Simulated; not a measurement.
# Be3S2: one change and its effect

System: Be3S2, multiplicity 3.
Method of run A: UKS r2SCAN-D4/def2-TZVP.

The geometry: r2SCAN-D4/def2-TZVP start. Text and figures count atoms from 1; the logs count them from 0 in places.

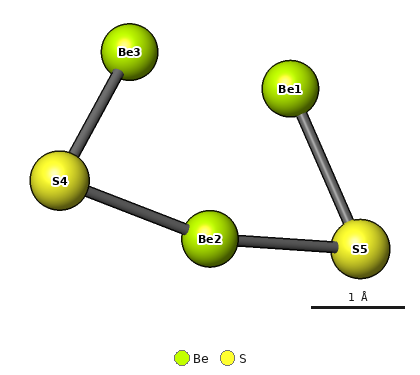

Figure 1. The starting structure (ball-and-stick view, seen at a tilt; atoms are numbered from 1 in the order of the input). Sticks mark near contacts. Bond lengths as drawn: Be–S 1.90 to 1.93 Å.

## Input, run A
```yaml
crystal:
  periodic: [false, false, false]
  atoms:
    - {symbol: Be, position_ang: [-0.699068, 1.298842, -0.078260]}
    - {symbol: Be, position_ang: [0.852629, -0.276511, -0.008117]}
    - {symbol: Be, position_ang: [-1.326736, -0.641857, 0.097536]}
    - {symbol: S, position_ang: [-0.000116, -2.004244, 0.158872]}
    - {symbol: S, position_ang: [1.173300, 1.623770, -0.170041]}
basis:
  gaussian: {orbitals: def2-TZVP}
magnetization: {spin_polarized: true, initial_magnetization: 2}
hamiltonian: {xc: r2scan, dispersion: d4}
scf: {lower_state_search: "off"}
output: {orbitals: {seedname: orbitals}}
relax: {f_tol: 0.02, max_steps: 100}
```

Command:
```bash
dft run in.yaml --threads 4 --pin off --events-out ev --progress --plain --max-ram 3916MiB
```

Hardware: 4 threads of Arm Neoverse V2, 95 GiB of memory available, shared host.

## Output, shortened to warnings, some set-up lines, iterations and results (run A)
```
[...]
mean field evaluation 1: about -22871.3057 eV, gradient 2.2e1 eV
mean field evaluation 2: about -22857.8615 eV, gradient 4.6e1 eV
mean field evaluation 4: about -22874.4030 eV, gradient 2.5e0 eV
mean field evaluation 8: about -22874.4474 eV, gradient 2.1e-1 eV
mean field evaluation 16: about -22874.4334 eV, gradient 6.7e-4 eV
relax step   1: F+E_penalty+E_count = -22874.46735861 eV  Δ(F+E_penalty+E_count) = +0.000e0 eV  max|allowed force component| = 7.838e-1 eV/Å  Δτ_max = 0.0000 Å  (20 SCF …
relax step   2: F+E_penalty+E_count = -22874.51427277 eV  Δ(F+E_penalty+E_count) = -4.691e-2 eV  max|allowed force component| = 2.399e-1 eV/Å  Δτ_max = 0.0424 Å  (23 SCF …
mean field evaluation 32: about -22874.5041 eV, gradient 7.2e-1 eV
relax step   3: F+E_penalty+E_count = -22874.52067035 eV  Δ(F+E_penalty+E_count) = -6.398e-3 eV  max|allowed force component| = 4.487e-2 eV/Å  Δτ_max = 0.0250 Å  (23 SCF …
relax step   4: F+E_penalty+E_count = -22874.52077421 eV  Δ(F+E_penalty+E_count) = -1.039e-4 eV  max|allowed force component| = 1.271e-2 eV/Å  Δτ_max = 0.0028 Å  (17 SCF …
Total energy: -22874.52079278 eV, -840.6231342276 hartree
Atom 0 at    -0.667397     1.353725    -0.083691 Å, force     0.010601     0.000306    -0.000494 eV/Å
Atom 1 at     0.788565    -0.255730    -0.007508 Å, force     0.004258    -0.001390    -0.000038 eV/Å
Atom 2 at    -1.333218    -0.704919     0.102728 Å, force     0.008429    -0.006506     0.000316 eV/Å
Atom 3 at     0.016015    -2.020759     0.159632 Å, force    -0.010583     0.007140    -0.000249 eV/Å
Atom 4 at     1.196044     1.627683    -0.171171 Å, force    -0.012705     0.000449     0.000466 eV/Å
Dipole moment:    -0.505220     0.163821     0.004809 e Å
Checks for a lower state left out: stability, starts, cluster_reference, orbital_swaps, neighbouring_geometries, increment
```

For run B the input was changed thus:
```diff
-magnetization: {spin_polarized: true, initial_magnetization: 2}
+magnetization: {spin_polarized: true, initial_magnetization: 4}
```

What does this change do to the results?

With the same method and basis, run B lies 67.1 kcal/mol higher. The HOMO goes from −4.25 to −4.18 eV. The LUMO goes from −5.01 to −6.93 eV. Where the LUMO lies below the HOMO, the two belong to different spins, or the levels aren't filled from the bottom. The dipole moment goes from 2.55 to 0.97 D. On the same kind of shared host run B took about 4.2 times as long.

## Output, shortened to warnings, some set-up lines, iterations and results (run B)
```
[...]
mean field evaluation 1: about -22868.9419 eV, gradient 1.7e1 eV
mean field evaluation 2: about -22867.8617 eV, gradient 2.1e1 eV
mean field evaluation 4: about -22871.0655 eV, gradient 1.9e0 eV
mean field evaluation 8: about -22871.0962 eV, gradient 1.1e-1 eV
mean field evaluation 16: about -22871.0807 eV, gradient 9.5e-4 eV
[... 15 lines ...]
mean field evaluation 128: about -22871.5794 eV, gradient 1.1e-2 eV
relax step  13: F+E_penalty+E_count = -22871.59260391 eV  Δ(F+E_penalty+E_count) = -5.921e-3 eV  max|allowed force component| = 1.952e-1 eV/Å  Δτ_max = 0.0383 Å  (23 SCF …
relax step  14: F+E_penalty+E_count = -22871.60851524 eV  Δ(F+E_penalty+E_count) = -1.591e-2 eV  max|allowed force component| = 1.012e-1 eV/Å  Δτ_max = 0.2000 Å  (24 SCF …
relax step  15: F+E_penalty+E_count = -22871.60918476 eV  Δ(F+E_penalty+E_count) = -6.695e-4 eV  max|allowed force component| = 6.167e-2 eV/Å  Δτ_max = 0.0855 Å  (22 SCF …
relax step  16: F+E_penalty+E_count = -22871.61003883 eV  Δ(F+E_penalty+E_count) = -8.541e-4 eV  max|allowed force component| = 1.147e-2 eV/Å  Δτ_max = 0.0303 Å  (22 SCF …
Total energy: -22871.61006109 eV, -840.5161668109 hartree
Atom 0 at    -0.510632     2.030459    -0.065933 Å, force    -0.010001    -0.002062     0.000339 eV/Å
Atom 1 at     0.411234    -0.133343    -0.003380 Å, force    -0.003831     0.001235    -0.000071 eV/Å
Atom 2 at    -1.603811    -1.344724     0.085868 Å, force    -0.006912     0.007559    -0.000151 eV/Å
Atom 3 at     0.274592    -2.057721     0.071729 Å, force     0.009274    -0.006811     0.000123 eV/Å
Atom 4 at     1.428626     1.505330    -0.088295 Å, force     0.011469     0.000079    -0.000240 eV/Å
Dipole moment:     0.191399    -0.062060    -0.001559 e Å
Checks for a lower state left out: stability, starts, cluster_reference, orbital_swaps, neighbouring_geometries, increment
```

## The two runs side by side

```tsv
quantity	run A	run B
outcome	converged	converged
total energy (hartree)	−840.623134	−840.516167
HOMO (eV)	−4.25	−4.18
LUMO (eV)	−5.01	−6.93
dipole moment (D)	2.55	0.97
⟨S²⟩	2.017	6.012
largest force (eV/Å)	0.013	0.012
basis functions	131	131
wall time (shared host)	8.5 s	36 s
```
